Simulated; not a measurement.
## Electronic structure of AlFH₄O in real space

```yaml
atoms:
  - { symbol: Al, position_ang: [0.0330, 0.3990, -0.1096] }
  - { symbol: O, position_ang: [-0.0162, 0.0588, 1.9094] }
  - { symbol: H, position_ang: [-0.8687, -0.2948, 2.2388] }
  - { symbol: H, position_ang: [1.4034, -0.2291, -0.6149] }
  - { symbol: H, position_ang: [-1.4106, -0.1520, -0.5269] }
  - { symbol: F, position_ang: [0.0888, 2.0712, 0.2866] }
  - { symbol: H, position_ang: [0.0093, 1.0053, 2.1874] }
```

All numbers below come from RKS BLYP-D4/def2-SVP.

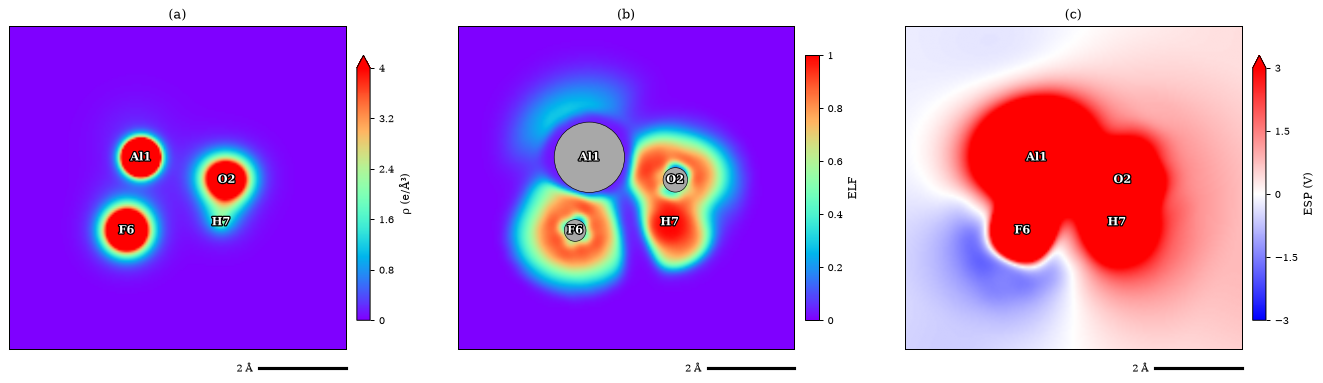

Figure 1. (a) total electron density; (b) electron localisation function; (c) electrostatic potential on the plane of atoms Al1, O2 and H7. Grey discs cover the atomic cores in the ELF map.

Interpret the plot.

Answer. The section cuts through Al, O, F and H sites. Al–F (1.72 Å): ρ is about 0.69 e/Å³ halfway; the ELF peaks at about 0.90 in the valence shell of F, 0.6 Å from its nucleus, and is about 0.25 at the midpoint. Al–O (2.05 Å): the density is about 0.38 e/Å³ at the midpoint; the ELF peaks at about 0.90 in the valence shell of O, 0.7 Å from its nucleus, and is about 0.45 at the midpoint. O–H (0.99 Å): the density is about 3.6 e/Å³ at the midpoint; the ELF climbs to about 1 towards the hydrogen, as it does in any bond to H (a covalent bond by its length). The ELF also peaks beside F6, away from the bonds: lone-pair regions. In this plane, outside the dense part of the molecule, the potential is most negative (−1.8 V) near F6.

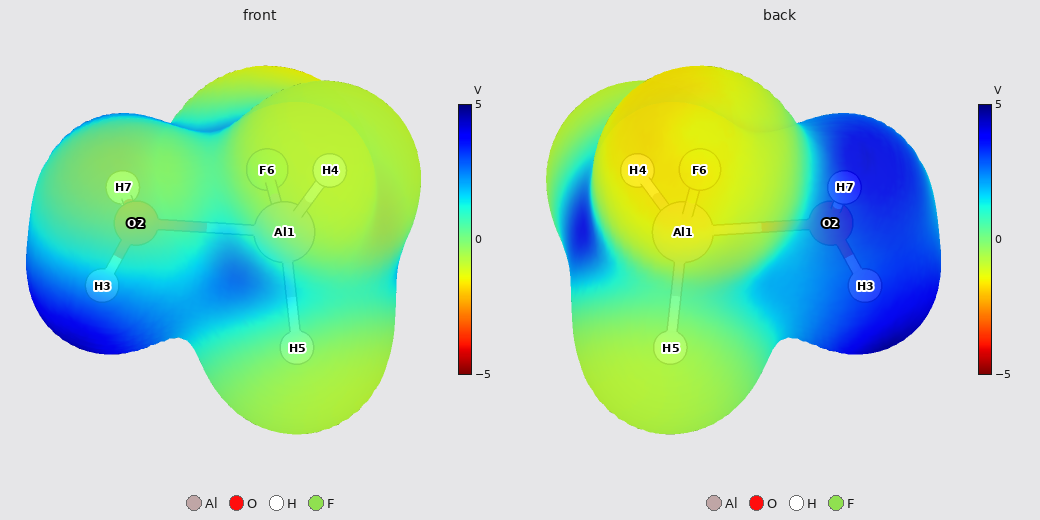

Figure 2. The molecular electrostatic potential painted on the density surface at 0.004 e/bohr³, seen from the front and from behind; the colour scale runs from red (negative) to blue (positive).

Which sites attract a positive test charge, and which a negative one?

Answer. A positive charge is drawn to the negative regions and a negative charge to the positive ones. The most negative region (about −1.7 V, or −39 kcal/mol for a unit charge) lies over F6, the most positive (about +4.5 V, or +104 kcal/mol for a unit charge) over H3.

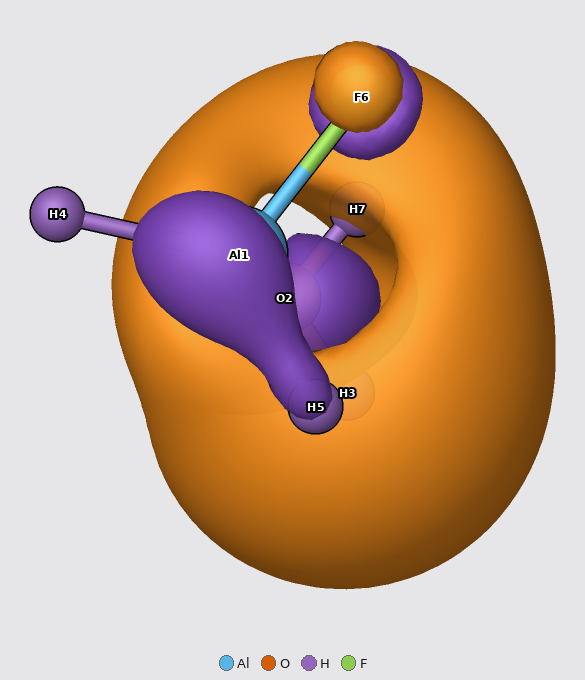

Figure 3. One frontier orbital at ±0.1 Å⁻³ᐟ² (orange and purple are the two phases), seen at an oblique angle.

Which orbital is it: HOMO or LUMO?

Answer. The LUMO, at −1.01 eV. It lies mainly on H3 (about 35 %), O2 (about 25 %), Al1 (about 20 %) and H7 (about 15 %).

Cost: the BLYP-D4/def2-SVP relaxation behind this (7 atoms in its input) took 50 s on one thread of Arm Neoverse N1, with a peak memory of 0.12 GiB. The command was `dft run input.yaml --threads 1 --pin off --max-ram 2048MiB --backend cpu --events-out ev --progress --plain --runs-dir out`. The host was shared with other jobs. The program was a development build.
